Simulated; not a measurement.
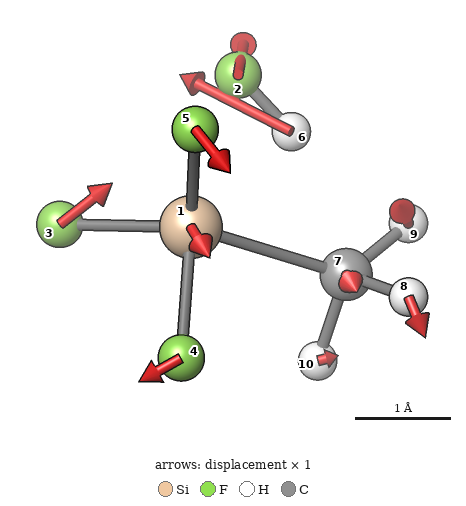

This is a relaxation of CH4F4Si (started from a transition state, displaced along its imaginary mode). The starting structure is drawn; red arrows show the displacements, at their true length. The two geometries are superimposed by the best rigid fit.

The picture is a ball-and-stick view, seen at a tilt.

All numbers below come from RKS PBE0-D4/def2-TZVP. Set-up: force threshold 0.005 eV/Å; at most 200 steps.

> What did the optimiser do to the structure, and how much energy did it gain?

Over 40 accepted moves (45 points after the start) the energy falls by 44.5 kcal/mol. The largest force component goes from 8.8 to 0.0012 eV/Å. The line search rejected the trial steps at points 13, 17, 22, 27, 33 of the run, counted from 0. H6 moves most after the best rigid fit: 1.49 Å. Largest moves by element: H 1.49 Å, F 1.32 Å, Si 0.49 Å, C 0.39 Å. Near-neighbour distances that change, for instance: H6–C7 1.647 → 3.258 Å, Si1–F2 2.034 → 3.590 Å, Si1–H6 1.924 → 2.976 Å, Si1–C7 1.935 → 1.822 Å. Bond angles that change, for instance: Si1–C7–H9 132.6° → 110.1°, F4–Si1–C7 93.1° → 113.1°, F3–Si1–C7 120.2° → 110.9°. Cost: 6 min on 8 threads of Intel Xeon @ 2.50GHz, on a shared host.
